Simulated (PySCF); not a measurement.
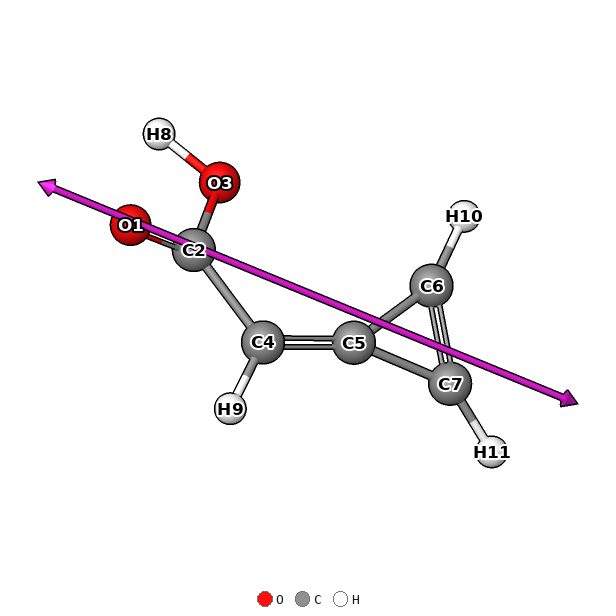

The double arrow shows the direction of the transition dipole to excited singlet state 4 (its length means nothing). Geometry: a frame of a GFN2-xTB molecular-dynamics simulation, not a minimum. Level of theory: TDDFT PBE0/def2-SVPD, vertical, gas phase, core orbitals frozen in the response (PySCF 2.14.0).

**How is the transition polarised?**

Nearly parallel to the C5–C7 bond.

**Give its energy, strength and character.**

6.08 eV (204 nm), oscillator strength 0.33, of mixed character, with the largest part HOMO → LUMO+1 (weight 0.48); transition dipole 3.81 D.

Run time: the TDDFT PBE0/def2-SVPD run behind this (11 atoms in its input) took 16 s of wall time on one thread of Arm Neoverse V1, with a peak memory of 0.76 GiB. The host was shared with other jobs, which can slow a run.
